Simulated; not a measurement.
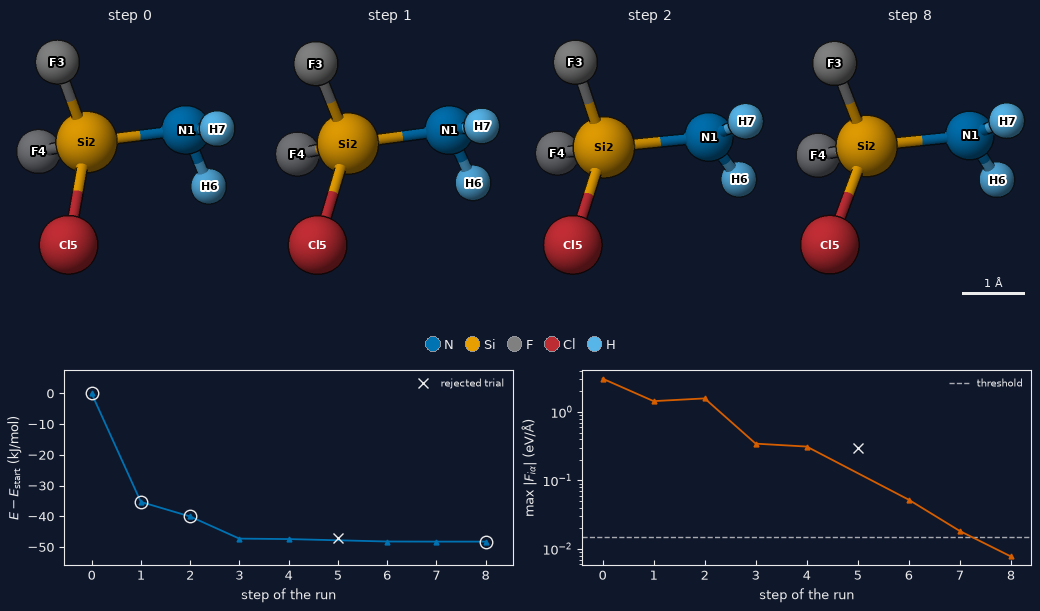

Frames of a relaxation of SiNH2ClF2, marked on the history of the run. A ball-and-stick model, seen at a tilt.

The run was meant to prepare an end point of a later path (inversion) calculation, from a guessed geometry; whether the relaxed structure still is that end point isn't judged here.

All numbers below come from RKS PBE0/cc-pVDZ. Set-up: no spin polarisation; force threshold 0.015 eV/Å; at most 40 steps.

Describe the path.

The atom that moves furthest after the best rigid fit is Cl5 (0.31 Å). By element the largest moves are Cl 0.31 Å, H 0.22 Å, N 0.12 Å, F 0.10 Å, Si 0.09 Å. Among the contacts that change: Si2–F4 1.548 → 1.623 Å, Si2–F3 1.563 → 1.623 Å, N1–Si2 1.641 → 1.702 Å, N1–H6 1.075 → 1.016 Å. Among the angles between lasting bonds that change: Si2–N1–H6 107.7° → 117.2°, H6–N1–H7 101.7° → 110.4°, Si2–N1–H7 108.7° → 117.1°. The energy falls by 48.2 kJ/mol in 7 accepted moves (8 points after the start). The largest force component goes from 3.1 to 0.0078 eV/Å. The line search rejected the trial step at point 5 of the run, counted from 0. From step 0 to 1: Cl5 moves most (0.18 Å), energy −35.3 kJ/mol. From step 1 to 2: N and H atoms move most (0.13 Å), energy −4.74 kJ/mol. From step 2 to 8: Si2 moves most (0.06 Å), energy −8.19 kJ/mol.

```tsv
step	E − E(0), kJ/mol	largest force component, eV/Å	note
0	0.00	3.0765	
1	-35.30	1.4430	
2	-40.03	1.5823	
3	-47.24	0.3453	
4	-47.39	0.3130	
5	-47.14	0.3013	rejected
6	-48.18	0.0523	
7	-48.22	0.0183	
8	-48.22	0.0078
```

Cost: the PBE0/cc-pVDZ relaxation behind this (7 atoms in its input) needed 42 s of wall time on one thread of Arm Neoverse V2. The command was `dft run input.yaml --threads 1 --pin off --max-ram 2048MiB --backend cpu --events-out ev --progress --plain --runs-dir out`. The host was shared, so the time is rough. The program was a development build.
